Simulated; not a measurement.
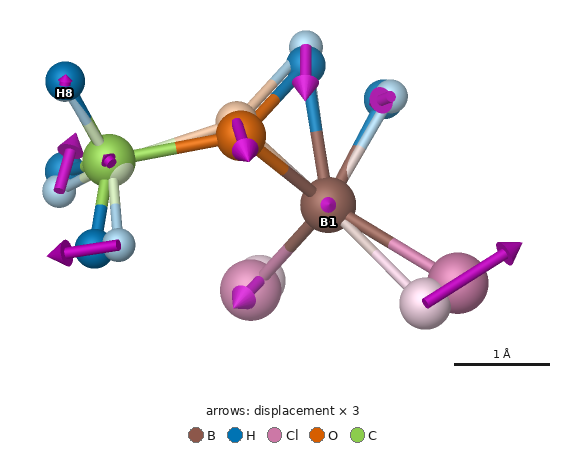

This is a constrained relaxation of CH5BCl2O. The starting structure is drawn faded, the final one solid; purple arrows show the displacements, magnified 3 times. The two geometries are superimposed by the best rigid fit.

The picture is a ball-and-stick view, seen at a tilt.

The reaction that was planned forms B1–O6, H2–H5 and breaks B1–H2, H5–O6 (atoms numbered from 1 in input order).

Computed with an electronic-structure code, RKS PBE0-D4/def2-SVP. Settings: held fixed: the distance between atoms 1 (B) and 6 (O), the distance between atoms 2 (H) and 5 (H), the distance between atoms 1 (B) and 2 (H), the distance between atoms 5 (H) and 6 (O), counting from 1; force threshold 0.04 eV/Å; at most 150 steps.

Which element moves most?

Answer. Chlorine: up to 0.43 Å, against 0.29 Å for hydrogen.

What happened in the run?

Answer. The energy falls by 4.35 kcal/mol in 5 accepted moves (6 points after the start). Largest force component left free by the constraints: 0.76 eV/Å at the start, 0.016 eV/Å at the end. The line search rejected the trial step at point 3 of the run, counted from 0. The largest move after the best rigid fit is that of a Cl atom, 0.43 Å. By element the largest moves are Cl 0.43 Å, H 0.29 Å, O 0.26 Å, C 0.05 Å, B 0.05 Å. Some distances before and after: B–H 1.682 → 1.489 Å, C–O 1.428 → 1.416 Å, B–Cl 1.780 → 1.791 Å, B–Cl 1.793 → 1.801 Å. Among the angles between lasting bonds that change: H–B–O 89.9° → 98.8°, H–B–Cl 112.8° → 104.6°, H–B–Cl 106.7° → 104.5°. Cost: 14 s on 4 threads of Arm Neoverse V1, on a shared host.
